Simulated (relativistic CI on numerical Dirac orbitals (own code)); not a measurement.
Relativistic CI calculation for W⁴⁺

W⁴⁺. Computed at this level: Dirac-Coulomb-Breit CI, KLI orbitals optimised for each configuration, model QED (radiative potential, 1s self-energy scaled to tabulated hydrogen-like ionisation energies), valence Slater integrals scaled by 0.8, multiplet model of photoemission in the sudden approximation (relativistic CI on numerical Dirac orbitals, in-house).

## Results in brief

- outcome: converged
- hardware: 1 CPU thread, shared host

## Remarks

Limits: free-ion energies without screening by ligands, so binding energies differ from solids by tens of eV.

## Input file
```
atom W  Z=74  charge=4  electrons=70
nucleus A=184  rms_radius_fm=5.3658
hamiltonian dirac-coulomb  breit=on  qed=on  c_scale=1
orbitals kli  potential=per-configuration
slater_scale 0.8
correlation none
mixing on
configurations
  [Xe] 4f14 5d2
  [Xe] 4f14 5d
end
photoemission 5d valence T=300 lorentz=0.42 gauss=0.5
crystal_field free
```

The program writes its results to a structured record and prints no log; tables and figures of this report are taken from that record.

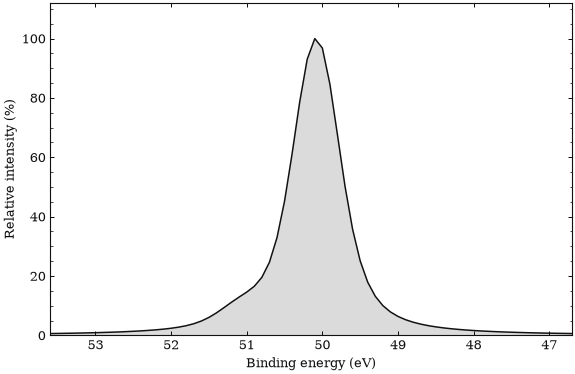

Figure 1. 5d valence photoemission of W V (W⁴⁺), [Xe] 4f¹⁴ 5d², in no crystal field (free ion). Multiplet model: relativistic Dirac–Coulomb–Breit theory, one configuration a step, Slater integrals scaled by 0.8, 300 K, Voigt broadening (Lorentzian 0.42 eV, Gaussian 0.5 eV full widths), computed with a radial Dirac CI code. The main maxima lie at 50.1 eV (100), heights in % of the largest; the centroid is at 50.1 eV. The ground state has S = 0.94.
